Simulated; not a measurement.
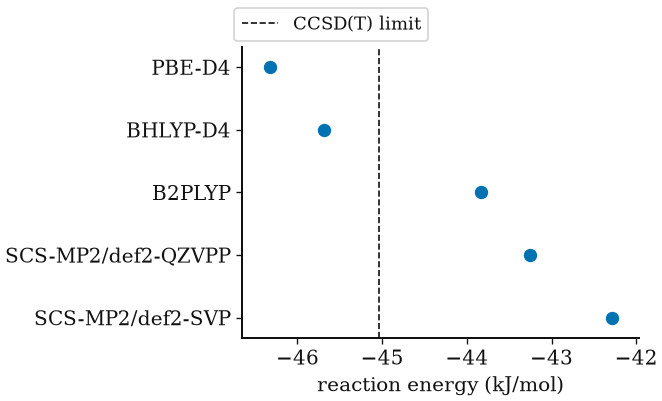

Electronic reaction energy of AlB₂H₅O ([BH2][AlH][BH]O) + SiH₄ ([SiH4]) → AlBSiH₆ ([BH2][AlH][SiH3]) + BH₃O (BO) (SMILES in brackets) at several levels (functionals in def2-TZVPP unless a basis is named), isolated molecules at PBE0-D4 triple-zeta geometries, minima by their frequencies, no zero-point or thermal terms. The line is frozen-core CCSD(T) at the basis limit (MP2 extrapolated from triple and quadruple zeta, plus CCSD(T) less MP2 in a smaller set). B2PLYP holds a correlation term that converges slowly with the basis, so part of the distance to the limit is basis error. No dispersion term is added to B2PLYP. The distance of SCS-MP2/def2-QZVPP and SCS-MP2/def2-SVP to the limit includes basis error.

Question: Which level comes closest to the line (CCSD(T) limit), and which misses most?

Answer: Closest BHLYP-D4 (−45.7 kJ/mol), against −45.0 kJ/mol; farthest SCS-MP2/def2-SVP (−42.3 kJ/mol).

Question: Give the values.

Answer:
| level | kJ/mol | less CCSD(T) limit |
| --- | --- | --- |
| PBE-D4 | −46.3 | −1.3 |
| BHLYP-D4 | −45.7 | −0.6 |
| B2PLYP | −43.8 | 1.2 |
| SCS-MP2/def2-QZVPP | −43.3 | 1.8 |
| SCS-MP2/def2-SVP | −42.3 | 2.7 |
| CCSD(T) limit | −45.0 | 0.0 |

Caveats: one conformer of each flexible molecule.
